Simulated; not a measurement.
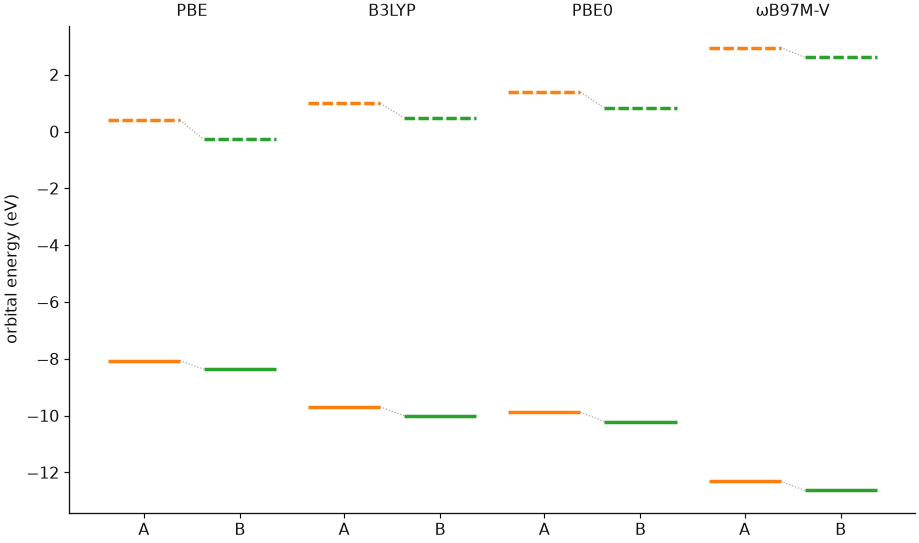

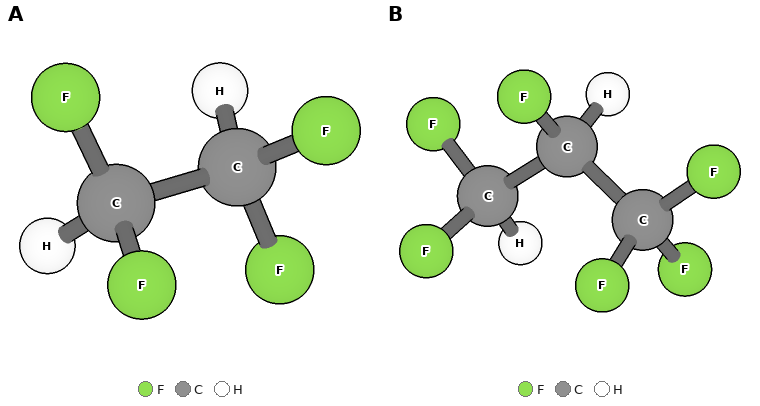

One change: A, C₂H₂F₄ (SMILES FC(F)C(F)F), becomes B, C₃H₂F₆ (SMILES FC(F)[C@@H](F)C(F)(F)F). F on C is replaced by CF₃ (bound through C). HOMO (solid) and LUMO (dashed) computed in def2-TZVPP at PBE0-D4/def2-TZVP geometries, both minima by their frequencies, gas phase. Empty levels above zero depend strongly on the basis.

**What does the change do to HOMO and LUMO?**

PBE: the HOMO falls by 0.30 eV, the LUMO falls by 0.68 eV, and the separation goes from 8.47 to 8.09 eV. B3LYP: the HOMO falls by 0.32 eV, the LUMO falls by 0.51 eV, and the separation goes from 10.67 to 10.49 eV. PBE0: the HOMO falls by 0.33 eV, the LUMO falls by 0.55 eV, and the separation goes from 11.26 to 11.04 eV. ωB97M-V: the HOMO falls by 0.32 eV, the LUMO falls by 0.34 eV, and the separation goes from 15.26 to 15.24 eV.

**Do the functionals agree on the effect?**

They agree on the direction for both levels; the HOMO shift lies between −0.33 and −0.30 eV and the LUMO shift between −0.68 and −0.34 eV, while the separations themselves differ by up to 7.2 eV between functionals.

Note: one conformer of each flexible molecule.
